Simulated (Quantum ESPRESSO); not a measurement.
# Relaxation of cell and atoms of GaP (part 1 of 2)

- system: GaP (F-43m, 2 atoms in the cell)
- method: Kohn-Sham DFT of a periodic cell, PBE, SSSP 1.3 efficiency PBE, no spin polarisation (Quantum ESPRESSO 7.5)

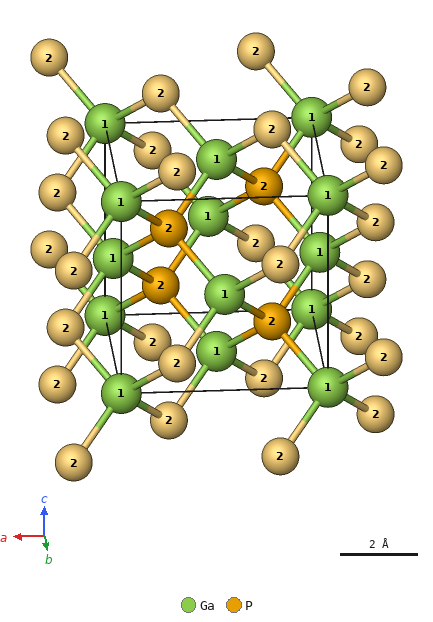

Figure 1. The input geometry (ball-and-stick view of the cell 4 times as large as that of the calculation, set on its symmetry axes, seen at an oblique angle; neighbours outside the cell are drawn fainter; atoms are numbered from 1 in the order of the input).

## Input file
```
&CONTROL
  calculation = 'vc-relax'
  prefix = 'pwscf'
  outdir = './tmp'
  pseudo_dir = './pseudo'
  tprnfor = .true.
  tstress = .true.
  disk_io = 'low'
  nstep = 40
  forc_conv_thr = 0.0004
  etot_conv_thr = 1d-05
/
&SYSTEM
  ibrav = 0
  nat = 2
  ntyp = 2
  ecutwfc = 70
  ecutrho = 560
  nbnd = 15
  occupations = 'fixed'
/
&ELECTRONS
  conv_thr = 4d-10
  electron_maxstep = 120
  mixing_beta = 0.5
/
&IONS
  ion_dynamics = 'bfgs'
/
&CELL
  cell_dynamics = 'bfgs'
  press = 0
  press_conv_thr = 0.3
/
ATOMIC_SPECIES
Ga    69.7230 Ga.pbe-dn-kjpaw_psl.1.0.0.UPF
P     30.9738 P.pbe-n-rrkjus_psl.1.0.0.UPF
CELL_PARAMETERS angstrom
   0.0000000000    2.7250000000    2.7250000000
   2.7250000000    0.0000000000    2.7250000000
   2.7250000000    2.7250000000    0.0000000000
ATOMIC_POSITIONS crystal
Ga     0.0000000000    0.0000000000    0.0000000000
P      0.2500000000    0.2500000000    0.2500000000
K_POINTS automatic
10 10 10 0 0 0
```

Launch command:
```bash
OMP_NUM_THREADS=1 pw.x -in pw.in > pw.out
```

## What the program printed
```
This program is part of the open-source Quantum ESPRESSO suite
     for quantum simulation of materials; please cite
         "P. Giannozzi et al., J. Phys.:Condens. Matter 21 395502 (2009);
         "P. Giannozzi et al., J. Phys.:Condens. Matter 29 465901 (2017);
         "P. Giannozzi et al., J. Chem. Phys. 152 154105 (2020);
          URL
     in publications or presentations arising from this work. More details at

     file Ga.pbe-dn-kjpaw_psl.1.0.0.UPF: wavefunction(s)  4S renormalized
     Message from routine setup:
     using ibrav=0 with symmetry is DISCOURAGED, use correct ibrav instead

     G-vector sticks info
     --------------------
     sticks:   dense  smooth     PW     G-vecs:    dense   smooth      PW
     Sum        2053    1027    313                61239    21595    3527

     Using Slab Decomposition

     bravais-lattice index     =            0
     lattice parameter (alat)  =       7.2825  a.u.
     unit-cell volume          =     273.1028 (a.u.)^3
     number of atoms/cell      =            2
     number of atomic types    =            2
     number of electrons       =        18.00
     number of Kohn-Sham states=           15
     kinetic-energy cutoff     =      70.0000  Ry
     charge density cutoff     =     560.0000  Ry
     scf convergence threshold =      4.0E-10
     mixing beta               =       0.5000
     number of iterations used =            8  plain     mixing
     energy convergence thresh.=      1.0E-05
     force convergence thresh. =      4.0E-04
     press convergence thresh. =      3.0E-01
     Exchange-correlation= PBE
                           (   1   4   3   4   0   0   0)
     nstep                     =           40

     celldm(1)=   7.282498  celldm(2)=   0.000000  celldm(3)=   0.000000
     celldm(4)=   0.000000  celldm(5)=   0.000000  celldm(6)=   0.000000

     crystal axes: (cart. coord. in units of alat)
               a(1) = (   0.000000   0.707107   0.707107 )
               a(2) = (   0.707107   0.000000   0.707107 )
               a(3) = (   0.707107   0.707107   0.000000 )

     reciprocal axes: (cart. coord. in units 2 pi/alat)
               b(1) = ( -0.707107  0.707107  0.707107 )
               b(2) = (  0.707107 -0.707107  0.707107 )
               b(3) = (  0.707107  0.707107 -0.707107 )

     PseudoPot. # 1 for Ga read from file:
     Ga.pbe-dn-kjpaw_psl.1.0.0.UPF
     Pseudo is Projector augmented-wave + core cor, Zval = 13.0
     Generated using "atomic" code by A. Dal Corso  v.5.1
     Shape of augmentation charge: PSQ
     Using radial grid of 1205 points,  6 beta functions with:
                l(1) =   0
                l(2) =   0
                l(3) =   1
                l(4) =   1
                l(5) =   2
                l(6) =   2
     Q(r) pseudized with 0 coefficients

     PseudoPot. # 2 for P  read from file:
     P.pbe-n-rrkjus_psl.1.0.0.UPF
     Pseudo is Ultrasoft + core correction, Zval =  5.0
     Generated using "atomic" code by A. Dal Corso  v.5.1
     Using radial grid of 1147 points,  6 beta functions with:
                l(1) =   0
                l(2) =   0
                l(3) =   1
                l(4) =   1
                l(5) =   2
                l(6) =   2
     Q(r) pseudized with 0 coefficients

     atomic species   valence    mass     pseudopotential
     Ga               13.00    69.72300     Ga( 1.00)
     P                 5.00    30.97380     P ( 1.00)

     24 Sym. Ops. (no inversion) found

   Cartesian axes

     site n.     atom                  positions (alat units)
         1        Ga     tau(   1) = (   0.0000000   0.0000000   0.0000000  )
         2        P      tau(   2) = (   0.3535534   0.3535534   0.3535534  )

     number of k points=    47
                       cart. coord. in units 2pi/alat
        k(    1) = (   0.0000000   0.0000000   0.0000000), wk =   0.0020000
        k(    2) = (   0.0707107   0.0707107  -0.0707107), wk =   0.0160000
        k(    3) = (   0.1414214   0.1414214  -0.1414214), wk =   0.0160000
        k(    4) = (   0.2121320   0.2121320  -0.2121320), wk =   0.0160000
        k(    5) = (   0.2828427   0.2828427  -0.2828427), wk =   0.0160000
        k(    6) = (  -0.3535534  -0.3535534   0.3535534), wk =   0.0080000
        k(    7) = (   0.1414214  -0.0000000   0.0000000), wk =   0.0120000
        k(    8) = (   0.2121320   0.0707107  -0.0707107), wk =   0.0480000
        k(    9) = (   0.2828427   0.1414214  -0.1414214), wk =   0.0480000
        k(   10) = (   0.3535534   0.2121320  -0.2121320), wk =   0.0480000
        k(   11) = (  -0.2828427  -0.4242641   0.4242641), wk =   0.0480000
        k(   12) = (  -0.2121320  -0.3535534   0.3535534), wk =   0.0480000
        k(   13) = (  -0.1414214  -0.2828427   0.2828427), wk =   0.0480000
        k(   14) = (  -0.0707107  -0.2121320   0.2121320), wk =   0.0480000
        k(   15) = (   0.0000000  -0.1414214   0.1414214), wk =   0.0240000
        k(   16) = (   0.2828427  -0.0000000   0.0000000), wk =   0.0120000
        k(   17) = (   0.3535534   0.0707107  -0.0707107), wk =   0.0480000
        k(   18) = (   0.4242641   0.1414214  -0.1414214), wk =   0.0480000
        k(   19) = (  -0.2121320  -0.4949747   0.4949747), wk =   0.0480000
        k(   20) = (  -0.1414214  -0.4242641   0.4242641), wk =   0.0480000
        k(   21) = (  -0.0707107  -0.3535534   0.3535534), wk =   0.0480000
        k(   22) = (   0.0000000  -0.2828427   0.2828427), wk =   0.0240000
        k(   23) = (   0.4242641   0.0000000  -0.0000000), wk =   0.0120000
        k(   24) = (   0.4949747   0.0707107  -0.0707107), wk =   0.0480000
        k(   25) = (  -0.1414214  -0.5656854   0.5656854), wk =   0.0480000
        k(   26) = (  -0.0707107  -0.4949747   0.4949747), wk =   0.0480000
        k(   27) = (  -0.0000000  -0.4242641   0.4242641), wk =   0.0240000
        k(   28) = (   0.5656854  -0.0000000   0.0000000), wk =   0.0120000
        k(   29) = (  -0.0707107  -0.6363961   0.6363961), wk =   0.0480000
        k(   30) = (   0.0000000  -0.5656854   0.5656854), wk =   0.0240000
        k(   31) = (  -0.7071068   0.0000000   0.0000000), wk =   0.0060000
        k(   32) = (   0.2828427   0.1414214   0.0000000), wk =   0.0480000
        k(   33) = (   0.3535534   0.2121320  -0.0707107), wk =   0.0960000
        k(   34) = (  -0.2828427  -0.4242641   0.5656854), wk =   0.0960000
        k(   35) = (  -0.2121320  -0.3535534   0.4949747), wk =   0.0480000
        k(   36) = (   0.4242641   0.1414214  -0.0000000), wk =   0.0480000
        k(   37) = (  -0.2121320  -0.4949747   0.6363961), wk =   0.0960000
        k(   38) = (  -0.1414214  -0.4242641   0.5656854), wk =   0.0960000
        k(   39) = (  -0.0707107  -0.3535534   0.4949747), wk =   0.0960000
        k(   40) = (   0.0000000  -0.2828427   0.4242641), wk =   0.0480000
        k(   41) = (  -0.1414214  -0.5656854   0.7071068), wk =   0.0480000
        k(   42) = (  -0.0707107  -0.4949747   0.6363961), wk =   0.0960000
        k(   43) = (  -0.0000000  -0.4242641   0.5656854), wk =   0.0480000
        k(   44) = (  -0.7071068   0.1414214   0.0000000), wk =   0.0240000
        k(   45) = (  -0.1414214  -0.4242641   0.7071068), wk =   0.0480000
        k(   46) = (  -0.0707107  -0.3535534   0.6363961), wk =   0.0480000
        k(   47) = (  -0.7071068   0.2828427   0.0000000), wk =   0.0240000

     Dense  grid:    61239 G-vectors     FFT dimensions: (  60,  60,  60)

     Smooth grid:    21595 G-vectors     FFT dimensions: (  40,  40,  40)

     Initial potential from superposition of free atoms

     starting charge      17.9969, renormalised to      18.0000
     Starting wfcs are   13 randomized atomic wfcs +    2 random wfcs

     Self-consistent Calculation

     iteration #  1     ecut=    70.00 Ry     beta= 0.50
     Davidson diagonalization with overlap
     ethr =  1.00E-02,  avg # of iterations =  5.7

     Threshold (ethr) on eigenvalues was too large:
     Diagonalizing with lowered threshold

     Davidson diagonalization with overlap
     ethr =  3.62E-04,  avg # of iterations =  7.0

     total energy              =    -292.01561127 Ry
     estimated scf accuracy    <       0.07358239 Ry

     iteration #  2     ecut=    70.00 Ry     beta= 0.50
     Davidson diagonalization with overlap
     ethr =  4.09E-04,  avg # of iterations =  2.3

     total energy              =    -292.02923193 Ry
     estimated scf accuracy    <       0.00675847 Ry

     iteration #  3     ecut=    70.00 Ry     beta= 0.50
     Davidson diagonalization with overlap
     c_bands:  1 eigenvalues not converged
     ethr =  3.75E-05,  avg # of iterations =  8.0

     total energy              =    -292.03319969 Ry
     estimated scf accuracy    <       0.00380734 Ry

     iteration #  4     ecut=    70.00 Ry     beta= 0.50
     Davidson diagonalization with overlap
     ethr =  2.12E-05,  avg # of iterations =  2.0

     total energy              =    -292.03346416 Ry
     estimated scf accuracy    <       0.00073178 Ry

     iteration #  5     ecut=    70.00 Ry     beta= 0.50
     Davidson diagonalization with overlap
     ethr =  4.07E-06,  avg # of iterations =  5.5

     total energy              =    -292.03366041 Ry
     estimated scf accuracy    <       0.00003746 Ry

     iteration #  6     ecut=    70.00 Ry     beta= 0.50
     Davidson diagonalization with overlap
     c_bands:  1 eigenvalues not converged
     ethr =  2.08E-07,  avg # of iterations =  6.4

     total energy              =    -292.03369586 Ry
     estimated scf accuracy    <       0.00000208 Ry

     iteration #  7     ecut=    70.00 Ry     beta= 0.50
     Davidson diagonalization with overlap
     ethr =  1.15E-08,  avg # of iterations =  5.4

     total energy              =    -292.03369821 Ry
     estimated scf accuracy    <       0.00000038 Ry

     iteration #  8     ecut=    70.00 Ry     beta= 0.50
     Davidson diagonalization with overlap
     ethr =  2.13E-09,  avg # of iterations =  3.7

     total energy              =    -292.03369837 Ry
     estimated scf accuracy    <       0.00000003 Ry

     iteration #  9     ecut=    70.00 Ry     beta= 0.50
     Davidson diagonalization with overlap
     ethr =  1.81E-10,  avg # of iterations =  5.2

     total energy              =    -292.03369839 Ry
     estimated scf accuracy    <          2.8E-09 Ry

     iteration # 10     ecut=    70.00 Ry     beta= 0.50
     Davidson diagonalization with overlap
     ethr =  1.58E-11,  avg # of iterations =  5.0

     total energy              =    -292.03369840 Ry
     estimated scf accuracy    <          5.1E-10 Ry

[... 61 further cycles ...]
     iteration # 11     ecut=    70.00 Ry     beta= 0.50
     Davidson diagonalization with overlap
     ethr =  5.58E-09,  avg # of iterations =  4.6

     total energy              =    -292.03442985 Ry
     estimated scf accuracy    <       0.00000028 Ry

     iteration # 12     ecut=    70.00 Ry     beta= 0.50
     Davidson diagonalization with overlap
     ethr =  1.54E-09,  avg # of iterations =  4.8

     total energy              =    -292.03443000 Ry
     estimated scf accuracy    <       0.00000004 Ry

     iteration # 13     ecut=    70.00 Ry     beta= 0.50
     Davidson diagonalization with overlap
     ethr =  2.23E-10,  avg # of iterations =  2.5

     total energy              =    -292.03443001 Ry
     estimated scf accuracy    <          7.6E-09 Ry

     iteration # 14     ecut=    70.00 Ry     beta= 0.50
     Davidson diagonalization with overlap
     ethr =  4.20E-11,  avg # of iterations =  4.9

     total energy              =    -292.03443001 Ry
     estimated scf accuracy    <          3.7E-09 Ry

     iteration # 15     ecut=    70.00 Ry     beta= 0.50
     Davidson diagonalization with overlap
     ethr =  2.07E-11,  avg # of iterations =  1.9

     total energy              =    -292.03443001 Ry
     estimated scf accuracy    <          4.1E-10 Ry

     iteration # 16     ecut=    70.00 Ry     beta= 0.50
     Davidson diagonalization with overlap
     ethr =  2.27E-12,  avg # of iterations =  5.5

     total energy              =    -292.03443001 Ry
     estimated scf accuracy    <          1.7E-10 Ry

     iteration # 17     ecut=    70.00 Ry     beta= 0.50
     Davidson diagonalization with overlap
     ethr =  9.41E-13,  avg # of iterations =  3.1

     total energy              =    -292.03443001 Ry
     estimated scf accuracy    <          5.2E-12 Ry

     iteration # 18     ecut=    70.00 Ry     beta= 0.50
     Davidson diagonalization with overlap
     ethr =  1.00E-13,  avg # of iterations =  5.5

     total energy              =    -292.03443001 Ry
     estimated scf accuracy    <          1.4E-10 Ry

     iteration # 19     ecut=    70.00 Ry     beta= 0.50
     Davidson diagonalization with overlap
     ethr =  1.00E-13,  avg # of iterations =  1.0

     total energy              =    -292.03443001 Ry
     estimated scf accuracy    <          6.3E-11 Ry

     iteration # 20     ecut=    70.00 Ry     beta= 0.50
     Davidson diagonalization with overlap
     ethr =  1.00E-13,  avg # of iterations =  5.0

     End of self-consistent calculation

          k = 0.0000 0.0000 0.0000 (  2733 PWs)   bands (ev):

    -7.7631  -7.7631  -7.7631  -7.6728  -7.6728  -5.5533   6.7283   6.7283
     6.7283   8.3209  10.6210  10.6210  10.6210  15.4224  16.4225

          k = 0.0700 0.0700-0.0700 (  2761 PWs)   bands (ev):

    -7.7711  -7.7603  -7.7603  -7.6729  -7.6729  -5.4280   5.5377   6.5809
     6.5809   8.9442  10.8491  10.8491  10.9073  15.9804  15.9804

          k = 0.1401 0.1401-0.1401 (  2773 PWs)   bands (ev):

    -7.7906  -7.7535  -7.7535  -7.6724  -7.6724  -5.0650   3.7713   6.2592
     6.2592   8.9395  11.2951  11.2951  12.1489  15.5766  15.5766

          k = 0.2101 0.2101-0.2101 (  2788 PWs)   bands (ev):

    -7.8130  -7.7464  -7.7464  -7.6704  -7.6704  -4.5108   2.1122   5.9418
     5.9418   8.6299  11.5270  11.5270  13.7161  15.9670  15.9670

          k = 0.2801 0.2801-0.2801 (  2803 PWs)   bands (ev):
```

The PBE cell relaxation behind this (2 atoms in its input) took 12 min of wall time on one thread of AMD EPYC 7571. The host was shared with other jobs, which can slow a run.
